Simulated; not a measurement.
**SrTlB6: from a guess to a relaxed structure**

The task: take a trial cell of SrTlB6 to zero force and stress.

Method: DFT PBE, scalar-relativistic, plane waves, PAW.

## 1. Starting point

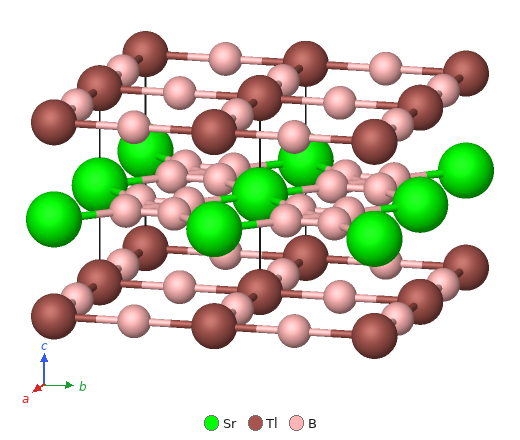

Start, viewed slightly off an axis; strontium green, thallium brown, boron pink. 2×2×1 cells are drawn. Atoms on the faces are drawn again on the opposite ones.

As a file:

```
CELL_PARAMETERS angstrom
4.32134 0.00000 0.00000
0.00000 4.32134 0.00000
0.00000 0.00000 5.15196
ATOMIC_POSITIONS crystal
Sr 0.00000 0.00000 0.50000
Tl 0.00000 0.00000 0.00000
B 0.00000 0.50000 0.00000
B 0.50000 0.00000 0.00000
B 0.65054 0.65054 0.50000
B 0.34946 0.34946 0.50000
B 0.34946 0.65054 0.50000
B 0.65054 0.34946 0.50000
```

The cell is invented: random cell by space group and Wyckoff sites (P4/mmm, No. 123). Lengths come from tabulated atomic sizes and are only a guess.

## 2. Probe: one point on a coarse mesh

input.yaml reads:

```yaml
crystal:
  lattice:
    - [4.32133863, 0.0, 0.0]
    - [0.0, 4.32133863, 0.0]
    - [0.0, 0.0, 5.1519567]
  atoms:
    - { symbol: Sr, position: [0.0, 0.0, 0.5] }
    - { symbol: Tl, position: [0.0, 0.0, 0.0] }
    - { symbol: B, position: [0.0, 0.5, 0.0] }
    - { symbol: B, position: [0.5, 0.0, 0.0] }
    - { symbol: B, position: [0.65054225, 0.65054225, 0.5] }
    - { symbol: B, position: [0.34945775, 0.34945775, 0.5] }
    - { symbol: B, position: [0.34945775, 0.65054225, 0.5] }
    - { symbol: B, position: [0.65054225, 0.34945775, 0.5] }
basis:
  ecutwfc: 420
kpoints:
  mp_grid: { grid: [4, 4, 4] }
hamiltonian:
  xc: pbe
scf:
  occupations: { method: gaussian, width: 0.1 }
  lower_state_search: "off"
output:
  forces: true
  stress: true
  eigenvalues: true
```

On the command line:

```sh
dft run input.yaml --threads 1 --pin off --max-ram 2048MiB --backend cpu --events-out ev --progress --plain --runs-dir out
```

Output, cut to the lines that bear on the results:

```text
[...]
SCF converged after 9 iterations
Free energy (F): -15896.891689 eV
[...]
E sigma→0 (E₀):  -15896.888298 eV
Entropy (-TS):   -0.006781 eV (-0.848 meV/atom)
Fermi energy:    10.374269 eV
[...]
--- Forces (eV/Å), atoms counted from 1 ---
  atom   1  Sr    -0.00000000    -0.00000000     0.00000000
  atom   2  Tl    -0.00000000     0.00000000     0.00000000
  atom   3  B      0.00000000     0.00000000     0.00000000
  atom   4  B      0.00000000    -0.00000000     0.00000000
  atom   5  B      9.01283744     9.01283744     0.00000000
  atom   6  B     -9.01283744    -9.01283744     0.00000000
  atom   7  B     -9.01283744     9.01283744     0.00000000
  atom   8  B      9.01283744    -9.01283744     0.00000000
[...]
--- Stress (GPa, compression-positive) ---
       82.440660       0.000000       0.000000
        0.000000      82.440660       0.000000
        0.000000       0.000000      40.802692
  P = ⅓ Tr σ = 68.5613 GPa (685.613 kbar)
--- Band table (eV; the first three rows and the last of 18) ---
  k-point 0: bands = ["-24.7979", "-7.4698", "-7.4698", "-7.4494", "-4.1720", "-3.5274", "-3.3342", "-2.7472", "-2.7472", "-2.5056", "-0.5746", "4.5742", "4.6430", "5.1864", "5.1864", "5.3881", "7.1691", "7.1691", "8.4570", "8.6148", "10.3339", "10.9392", "11.1841", "11.1841", "11.4192", [...]
[...]
```

Wall time 7.6 s (1 thread of Arm Neoverse N1, shared host); peak memory 0.39 GiB.

The probe gives pressure 68.6 GPa, largest force 12.75 eV/Å, gap on this mesh none (metal). A cheap, loose relaxation comes first.

(Part 1 of 3 ends here.)
